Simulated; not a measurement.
# Relaxation around B on the As site in BAs

B on the As site in BAs, a crystal with space group F4̄3m: neutral, in a supercell of 54 atoms whose total spin moment was set to 2 μB. The atoms were relaxed with r²SCAN.

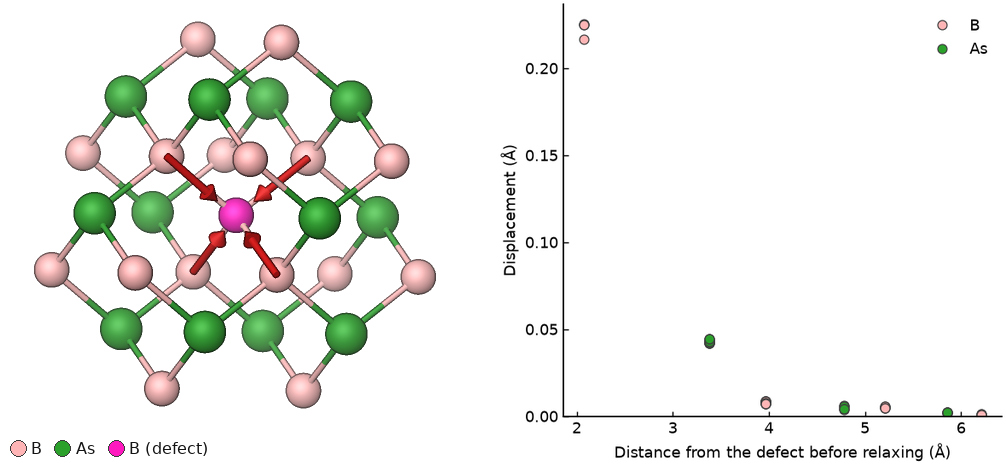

Left: the surroundings of the defect before relaxing, with arrows 7 times as long as the displacements. Right: how far each other atom moves.

The nearest neighbours of the B atom are four B. Their distance from it shrinks from 2.07 to 1.85 Å on average. The largest displacement of another atom is 0.23 Å; beyond 5.1 Å, half the shortest distance between a defect and its periodic image, no atom moves by more than 0.01 Å.

Run time: 11 min on 4 threads of Arm Neoverse V2, shared host (relaxation of atoms, r2SCAN, spin-polarised, B14As13, 54 atoms, k-mesh 2×2×2, cutoff 500 eV).
